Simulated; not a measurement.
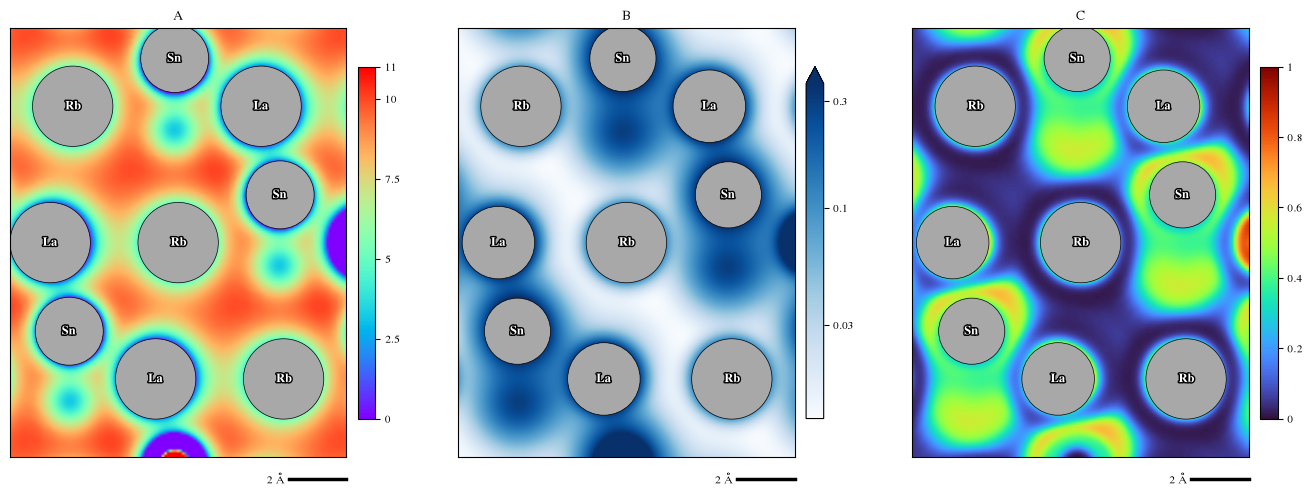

RbLaSn₃: 3 fields on the (110) plane of the conventional cell, with unlabelled colour scales. Grey discs cover the atomic cores.

Space group R3m; a cell that goes back to a database of computed crystals (as listed there, or changed since), not necessarily the ambient phase; a generated structure, not necessarily the stable one.

All numbers below come from DFT PBE, scalar-relativistic, plane waves, PAW.

Match the panels to the quantities (electron localisation function, electrostatic potential energy of an electron and valence pseudo-density).

Panel A: electrostatic potential energy of an electron (low next to the atoms, rising into the space between them). Panel B: valence pseudo-density. Panel C: electron localisation function. From the grid: La–Sn (3.16 Å): ρ at the midpoint is about 0.22 e/Å³; the ELF peaks at about 0.55 in the valence shell of Sn, 1.3 Å from its nucleus, and drops to about 0.25 between the two atoms (no localised pair shows between them). Rb–Sn (3.92 Å): ρ at the midpoint is about 0.05 e/Å³; the ELF is about 0.10 at the midpoint: no localised pair shows between them.

Run time: the PBE cell relaxation behind this (5 atoms in its input) needed 6.5 min of wall time on one thread of Intel Xeon at 2.5 GHz (Skylake/Cascade Lake), with a peak memory of 0.59 GiB. The host was shared, so the time is rough. The program was a development build.
